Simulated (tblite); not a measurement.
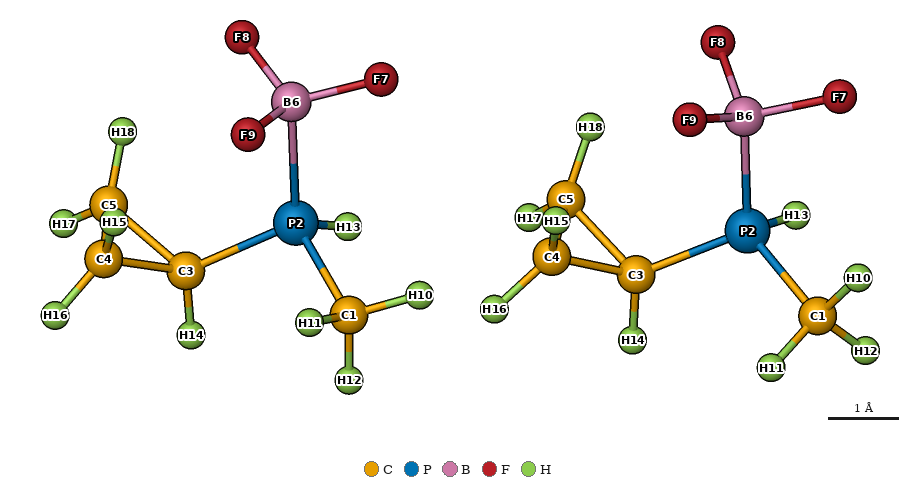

Two geometries of C4H9BF3P, drawn at one scale. One is the start of a relaxation, the other its converged end. Style: ball-and-stick. Shown at a tilt.

Computed with tblite, GFN2-xTB geometry optimisation, gas phase. 

**Which one is relaxed?**

The left one is the relaxed one. After 121 geometry steps the energy has fallen by 76.1 kJ/mol. H12 moves most after the best rigid fit: 0.98 Å. By element the largest moves are H 0.98 Å, F 0.52 Å, B 0.30 Å, C 0.20 Å, P 0.15 Å. Some distances before and after: P2–B6 1.883 → 2.111 Å, B6–F7 1.471 → 1.352 Å, B6–F8 1.440 → 1.350 Å, B6–F9 1.448 → 1.361 Å. Among the angles between lasting bonds that change: B6–P2–H13 106.5° → 121.4°, P2–B6–F9 113.0° → 100.7°, F7–B6–F8 106.1° → 114.5°. Among other motions, torsion angles change about C1–P2 by about 45°.

Cost: the GFN2-xTB geometry optimisation behind this (18 atoms in its input) took 0.9 s of wall time on one thread of Arm Neoverse V1, with a peak memory of 0.18 GiB. The host was shared with other jobs, which can slow a run.
